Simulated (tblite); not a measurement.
## Run report: CH6SSi, geometry relaxation

- system: CH6SSi (methylsulfanylsilane), SMILES CS[SiH3]
- method: GFN2-xTB geometry optimisation, gas phase (tblite 0.8.0)

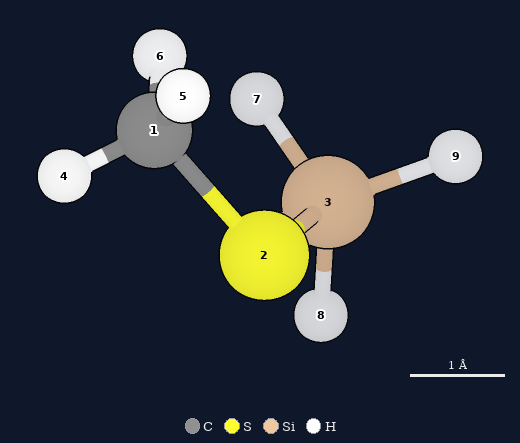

*The input geometry (ball-and-stick view, seen at a tilt; atoms are numbered from 1 in the order of the input).*

Bond lengths as drawn: C–H 1.08 to 1.11 Å, C–S 1.85 Å, H–Si 1.45 to 1.46 Å and S–Si 2.15 Å.

**Summary**

| quantity | value |
| --- | --- |
| outcome | converged |
| total energy | −277.3895 eV |
| hardware | 1 CPU thread, shared host |
| peak memory | 0.19 GiB |

**Input file**
```
{"job": {"kind": "relax", "xc": "GFN2-xTB", "basis": "xTB"}, "charge": 0, "multiplicity": 1}
C      1.605700    -0.138100     0.086800
S      0.300000     0.531800    -1.041100
Si    -1.555300     0.122500    -0.035700
H      2.083600    -0.935600    -0.471500
H      2.333100     0.656000     0.264100
H      1.105200    -0.446800     1.029000
H     -1.387300    -0.754200     1.110000
H     -2.436300    -0.427300    -1.057100
H     -2.021400     1.403700     0.492200
```

The first line tells a small driver script what to run in tblite; the rest is the geometry in Å.

Launch command:
```bash
OMP_NUM_THREADS=1 python <driver script> task.json out
```

**Output**
```
step      E/eV     max force
  0    -277.25523    0.983
  1    -277.27580    0.477
  2    -277.29099    0.354
  3    -277.29695    0.215
  4    -277.30240    0.189
  5    -277.30595    0.203
  6    -277.30847    0.169
  7    -277.31034    0.151
  8    -277.31228    0.181
  9    -277.31414    0.140
 10    -277.31545    0.082
 11    -277.31604    0.056
 12    -277.31639    0.073
 13    -277.31681    0.084
 14    -277.31735    0.084
 15    -277.31787    0.077
 16    -277.31825    0.063
 17    -277.31851    0.045
 18    -277.31872    0.040
 19    -277.31887    0.033
 20    -277.31900    0.034
 21    -277.31912    0.038
 22    -277.31927    0.041
 23    -277.31944    0.046
 24    -277.31959    0.044
 25    -277.31974    0.039
 26    -277.31990    0.045
 27    -277.32009    0.047
 28    -277.32026    0.052
 29    -277.32041    0.047
 30    -277.32055    0.034
 31    -277.32073    0.046
 32    -277.32090    0.042
 33    -277.32102    0.034
 34    -277.32112    0.039
 35    -277.32129    0.049
 36    -277.32172    0.107
 37    -277.32301    0.212
 38    -277.32339    0.429
 39    -277.32741    0.315
 40    -277.33131    0.295
 41    -277.33204    0.406
 42    -277.34052    0.093
 43    -277.34347    0.091
 44    -277.34367    0.308
 45    -277.34661    0.146
 46    -277.34784    0.141
 47    -277.35276    0.184
 48    -277.35577    0.062
 49    -277.35672    0.059
 50    -277.35721    0.073
 51    -277.35749    0.067
 52    -277.35827    0.074
 53    -277.35912    0.085
 54    -277.36018    0.089
 55    -277.36069    0.079
 56    -277.36108    0.040
 57    -277.36122    0.023
 58    -277.36129    0.022
 59    -277.36134    0.024
 60    -277.36142    0.026
 61    -277.36154    0.033
 62    -277.36183    0.077
 63    -277.36236    0.127
 64    -277.36321    0.171
 65    -277.36434    0.170
 66    -277.36554    0.112
 67    -277.36652    0.079
 68    -277.36731    0.149
 69    -277.36791    0.224
 70    -277.37004    0.130
 71    -277.37182    0.079
 72    -277.37430    0.161
 73    -277.37528    0.104
 74    -277.37665    0.101
 75    -277.38055    0.201
 76    -277.38293    0.169
 77    -277.38551    0.187
 78    -277.38716    0.106
 79    -277.38810    0.059
 80    -277.38835    0.054
 81    -277.38845    0.051
 82    -277.38858    0.047
 83    -277.38874    0.042
 84    -277.38885    0.053
 85    -277.38901    0.064
 86    -277.38918    0.054
 87    -277.38930    0.027
 88    -277.38936    0.032
 89    -277.38940    0.017
 90    -277.38942    0.020
 91    -277.38945    0.012
 92    -277.38946    0.009
```

**Trajectory as extended XYZ (Å, eV, eV/Å), 12 of the 93 frames kept, from step=0 to step=92**
```
9
Properties=species:S:1:pos:R:3:forces:R:3 step=0 energy=-277.25523
C     1.6057   -0.1381    0.0868   -0.5810   0.2690   0.2210
S     0.3000    0.5318   -1.0411    0.1700  -0.1410   0.2240
Si   -1.5553    0.1225   -0.0357   -0.1590   0.3150  -0.0630
H     2.0836   -0.9356   -0.4715   -0.0650  -0.1800   0.3310
H     2.3331    0.6560    0.2641   -0.2250  -0.1170   0.0600
H     1.1052   -0.4468    1.0290    0.6510   0.0370  -0.7360
H    -1.3873   -0.7542    1.1100    0.1990  -0.1810  -0.0310
H    -2.4363   -0.4273   -1.0571    0.0530   0.0110   0.0670
H    -2.0214    1.4037    0.4922   -0.0420  -0.0130  -0.0730
9
Properties=species:S:1:pos:R:3:forces:R:3 step=8 energy=-277.31228
C     1.5876   -0.1300    0.0785   -0.0280  -0.0090  -0.0340
S     0.2893    0.5257   -1.0401    0.1080  -0.0990   0.1070
Si   -1.5686    0.1522   -0.0268    0.0250   0.0230  -0.0250
H     2.0753   -0.9641   -0.4222   -0.0160   0.1100   0.0020
H     2.3019    0.6690    0.2657   -0.0630  -0.0840  -0.0400
H     1.1525   -0.4697    1.0109   -0.0390   0.0430   0.0090
H    -1.3302   -0.7785    1.0707    0.0790   0.0050  -0.0420
H    -2.4324   -0.4224   -1.0451   -0.0360   0.0220   0.0190
H    -2.0483    1.4299    0.4852   -0.0300  -0.0120   0.0030
9
Properties=species:S:1:pos:R:3:forces:R:3 step=17 energy=-277.31851
C     1.5780   -0.1340    0.0857    0.0140   0.0010  -0.0240
S     0.2937    0.5042   -1.0507    0.0420  -0.0040   0.0170
Si   -1.5642    0.1595   -0.0343    0.0210  -0.0160  -0.0020
H     2.0767   -0.9602   -0.4125   -0.0160  -0.0050   0.0240
H     2.2920    0.6628    0.2697   -0.0310   0.0210  -0.0100
H     1.1397   -0.4638    1.0204   -0.0300   0.0010  -0.0220
H    -1.2686   -0.7768    1.0426    0.0020  -0.0080   0.0060
H    -2.4559   -0.4035   -1.0329   -0.0180  -0.0090  -0.0130
H    -2.0642    1.4238    0.4889    0.0150   0.0190   0.0230
9
Properties=species:S:1:pos:R:3:forces:R:3 step=25 energy=-277.31974
C     1.5728   -0.1331    0.0849   -0.0110   0.0080  -0.0100
S     0.2978    0.5001   -1.0623    0.0160  -0.0210  -0.0250
Si   -1.5564    0.1567   -0.0397    0.0050  -0.0040   0.0080
H     2.0781   -0.9652   -0.3969   -0.0140   0.0260  -0.0010
H     2.2784    0.6705    0.2707   -0.0040  -0.0130   0.0080
H     1.1174   -0.4572    1.0130    0.0090   0.0070   0.0140
H    -1.2520   -0.7793    1.0346   -0.0040  -0.0290   0.0060
H    -2.4641   -0.3980   -1.0284   -0.0050  -0.0090  -0.0170
H    -2.0449    1.4176    0.5010    0.0070   0.0350   0.0150
9
Properties=species:S:1:pos:R:3:forces:R:3 step=33 energy=-277.32102
C     1.5613   -0.1260    0.0857   -0.0010  -0.0050   0.0060
S     0.2957    0.4725   -1.0874    0.0080   0.0010  -0.0100
Si   -1.5479    0.1550   -0.0401   -0.0200  -0.0010   0.0000
H     2.0744   -0.9599   -0.3826    0.0310   0.0030   0.0130
H     2.2603    0.6822    0.2757   -0.0060   0.0030  -0.0200
H     1.0964   -0.4430    1.0118    0.0160  -0.0020   0.0090
H    -1.2444   -0.8010    1.0182   -0.0120  -0.0090   0.0080
H    -2.4656   -0.3900   -1.0253   -0.0190   0.0240  -0.0040
H    -2.0031    1.4221    0.5209    0.0040  -0.0130  -0.0030
9
Properties=species:S:1:pos:R:3:forces:R:3 step=42 energy=-277.34052
C     1.5494   -0.0912    0.0971   -0.0110  -0.0350  -0.0390
S     0.2715    0.2141   -1.1742    0.0200  -0.0530  -0.0320
Si   -1.5494    0.1058   -0.0492    0.0920  -0.0140   0.0030
H     2.1773   -0.8995   -0.2665   -0.0050   0.0170   0.0330
H     2.1428    0.8085    0.2165   -0.0090   0.0410   0.0010
H     1.0878   -0.3652    1.0389    0.0110  -0.0100  -0.0110
H    -1.3514   -0.9574    0.9327   -0.0450   0.0110  -0.0200
H    -2.5709   -0.1918   -1.0354    0.0090   0.0190   0.0140
H    -1.7301    1.3887    0.6170   -0.0640   0.0240   0.0510
9
Properties=species:S:1:pos:R:3:forces:R:3 step=50 energy=-277.35721
C     1.5458   -0.0567    0.0936   -0.0090  -0.0020  -0.0160
S     0.2666   -0.0883   -1.2141   -0.0050  -0.0050   0.0450
Si   -1.5281    0.0660   -0.0514   -0.0300  -0.0320  -0.0030
H     2.2928   -0.8026   -0.1620   -0.0260   0.0290  -0.0100
H     2.0029    0.9286    0.1190   -0.0410  -0.0180  -0.0140
H     1.1015   -0.2898    1.0547    0.0080  -0.0180   0.0040
H    -1.5661   -1.0849    0.8483    0.0360   0.0390   0.0210
H    -2.6104    0.0266   -1.0170    0.0590   0.0270  -0.0330
H    -1.4778    1.3130    0.7058    0.0080  -0.0200   0.0050
9
Properties=species:S:1:pos:R:3:forces:R:3 step=59 energy=-277.36134
C     1.5391   -0.0515    0.0907   -0.0010   0.0060   0.0030
S     0.2556   -0.1822   -1.2013    0.0070  -0.0060  -0.0010
Si   -1.5299    0.0512   -0.0440   -0.0080  -0.0090  -0.0130
H     2.3208   -0.7616   -0.1580    0.0090   0.0130  -0.0040
H     1.9396    0.9579    0.0851   -0.0100  -0.0040   0.0070
H     1.1197   -0.2848    1.0631    0.0020  -0.0240  -0.0040
H    -1.6252   -1.0951    0.8563   -0.0030   0.0150  -0.0020
H    -2.5758    0.0969   -1.0471   -0.0020  -0.0090   0.0120
H    -1.4166    1.2811    0.7320    0.0050   0.0170   0.0020
9
Properties=species:S:1:pos:R:3:forces:R:3 step=67 energy=-277.36652
C     1.5480   -0.0632    0.0921    0.0020  -0.0690  -0.0070
S     0.2463   -0.3339   -1.1565    0.0070   0.0350  -0.0520
Si   -1.5388    0.0747   -0.0437    0.0130  -0.0720  -0.0130
H     2.4142   -0.6364   -0.2253   -0.0310   0.0130   0.0040
H     1.8020    0.9919    0.1247   -0.0520  -0.0020   0.0480
H     1.2046   -0.4159    1.0591    0.0370   0.0350   0.0030
H    -1.7355   -1.0275    0.8920    0.0020  -0.0180   0.0410
H    -2.5602    0.1115   -1.0751    0.0280   0.0550   0.0490
H    -1.3534    1.3107    0.7097   -0.0070   0.0220  -0.0720
9
Properties=species:S:1:pos:R:3:forces:R:3 step=75 energy=-277.38055
C     1.5426   -0.1106    0.1029   -0.0100  -0.0870  -0.0260
S     0.2512   -0.3553   -1.1615   -0.0150   0.0130   0.0140
Si   -1.5214    0.1124   -0.0563   -0.0960  -0.0120   0.0340
H     2.4624   -0.5002   -0.3312   -0.0800   0.1520   0.1040
H     1.6242    0.9496    0.3226    0.0970  -0.0290  -0.0300
H     1.2989   -0.6613    1.0078   -0.0230  -0.0180  -0.0660
H    -1.6653   -0.8930    0.9949    0.0150   0.0200  -0.0110
H    -2.5718    0.0354   -1.0592    0.0730   0.0190   0.0560
H    -1.3937    1.4350    0.5568    0.0390  -0.0580  -0.0760
9
Properties=species:S:1:pos:R:3:forces:R:3 step=84 energy=-277.38885
C     1.5174   -0.1314    0.1075    0.0340  -0.0170  -0.0370
S     0.2520   -0.3218   -1.1898    0.0060   0.0050   0.0190
Si   -1.5097    0.1267   -0.0595   -0.0030   0.0080  -0.0020
H     2.4658   -0.4180   -0.3362   -0.0170   0.0170   0.0070
H     1.5587    0.9044    0.4322   -0.0190  -0.0320   0.0040
H     1.2875   -0.7887    0.9402   -0.0010   0.0200   0.0130
H    -1.5840   -0.8241    1.0462   -0.0010   0.0030  -0.0080
H    -2.5808   -0.0194   -1.0254    0.0000  -0.0020   0.0040
H    -1.3798    1.4843    0.4617    0.0000  -0.0030   0.0000
9
Properties=species:S:1:pos:R:3:forces:R:3 step=92 energy=-277.38946
C     1.5189   -0.1407    0.1078   -0.0030   0.0000  -0.0010
S     0.2493   -0.3474   -1.1820    0.0020   0.0020   0.0050
Si   -1.5097    0.1338   -0.0603    0.0000   0.0030  -0.0080
H     2.4748   -0.3719   -0.3499   -0.0070   0.0010  -0.0020
H     1.5160    0.8852    0.4629    0.0000  -0.0010   0.0000
H     1.3233   -0.8275    0.9255    0.0030   0.0000   0.0030
H    -1.5945   -0.7956    1.0621    0.0010  -0.0010  -0.0010
H    -2.5800   -0.0237   -1.0255    0.0010   0.0010   0.0060
H    -1.3709    1.4998    0.4362    0.0030  -0.0050  -0.0020
```

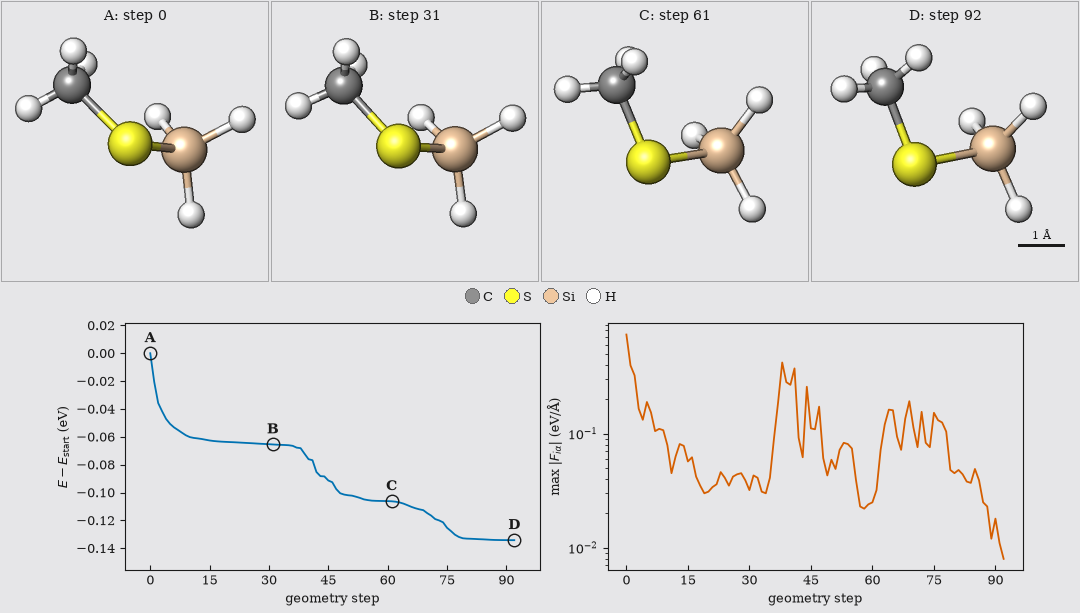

*Frames of the relaxation (ball-and-stick view, seen at a tilt) above the curves, on which the letters mark them (steps are counted from 0).*

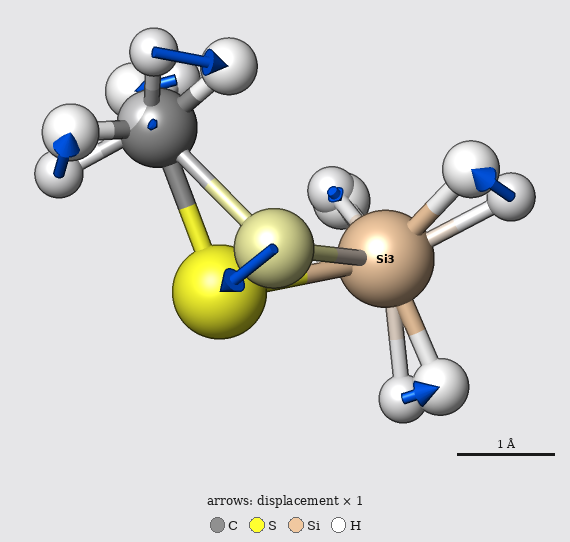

*Start (faint) and end (solid) with the displacements as blue arrows, at true length (ball-and-stick view, seen at a tilt). The two geometries are laid on each other by the best rigid fit.*

The energy falls by 0.134 eV in 92 geometry steps. Largest force component: 0.74 eV/Å at the start, 0.008 eV/Å at the end. The atom that moves furthest after the best rigid fit is S2 (0.90 Å). By element the largest moves are S 0.90 Å, H 0.87 Å, C 0.09 Å, Si 0.04 Å. Distances before and after: C1–S2 1.851 → 1.822 Å, C1–H6 1.111 → 1.086 Å, S2–Si3 2.150 → 2.141 Å, Si3–H7 1.452 → 1.460 Å. Among the angles that change: H4–C1–H6 115.5° → 110.0°, S2–Si3–H7 112.6° → 107.9°, C1–S2–Si3 104.8° → 100.1°. (Atoms are counted from 1 in the order of the input.)

Run time: the GFN2-xTB geometry optimisation behind this (9 atoms in its input) took 0.23 s of wall time on one thread of Intel Xeon 6975P-C. The machine was shared, so the time is rough.
